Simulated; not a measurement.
System: ZrZnCl$_{6}$.

```xyz
8
Lattice="0.0191 6.8573 -0.5975 -3.6885 0.0121 -0.0018 -0.0090 -1.4115 8.7539" Properties=species:S:1:pos:R:3 pbc="T T T"
Zr   -0.0032   -0.3597    3.7811
Zn   -3.6810    2.7547    8.3134
Cl   -1.8425    1.4179    8.1477
Cl   -1.8291    5.6442    4.6660
Cl   -1.8416    0.3628    2.2247
Cl   -3.6798    4.7474    7.5400
Cl   -3.6742    4.3285    2.0574
Cl   -3.6806    1.7321    4.8323
```

Space group P1; a cell that goes back to a database of computed crystals (as listed there, or changed since), not necessarily the ambient phase; started from the TiAlNi6-123 prototype, which need not be the ambient phase; changed on purpose from its base cell (shaken).

All numbers below come from DFT, PBEsol, plane waves, PAW.

### Predict the valence pseudo-density and electron localisation function between the atoms.

Zn–Cl (2.14 Å): ρ is about 0.71 e/Å³ halfway; the ELF peaks at about 0.80 in the valence shell of Cl, 0.8 Å from its nucleus, and is about 0.55 at the midpoint.
Zr–Cl (2.33 Å): ρ at the midpoint is about 0.65 e/Å³; the ELF peaks at about 0.85 in the valence shell of Cl, 0.7 Å from its nucleus, and is about 0.35 at the midpoint.
Zr–Cl (2.45 Å): ρ at the midpoint is about 0.5 e/Å³; the ELF peaks at about 0.85 in the valence shell of Cl, 0.7 Å from its nucleus, and is about 0.30 at the midpoint.

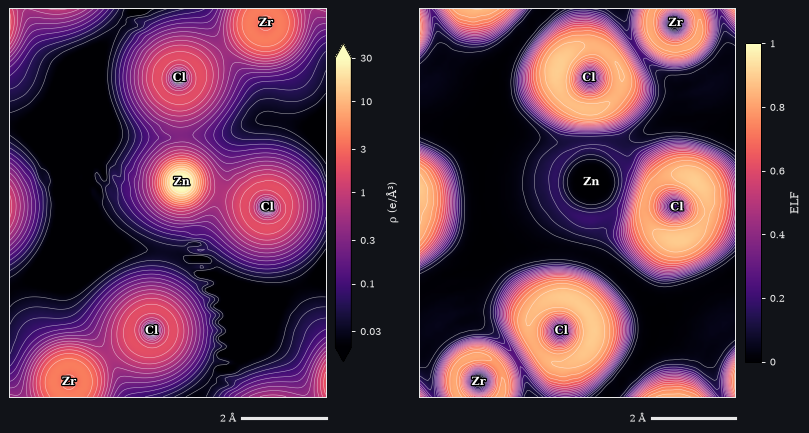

Computed valence pseudo-density and electron localisation function on the (010) plane of the standardised cell, in this order. 

Core electrons are frozen (PAW), and the valence fields are smoothed inside the atomic spheres.

Time and hardware: the PBEsol relaxation behind this (8 atoms in its input) took 8 min (wall time) on 4 threads of Arm Neoverse V1, with a peak memory of 0.62 GiB. The command was `dft run input.yaml --threads 4 --pin off --max-ram 4608MiB --backend cpu --events-out ev --progress --plain --runs-dir out`. The host was shared, and the program was a development build.
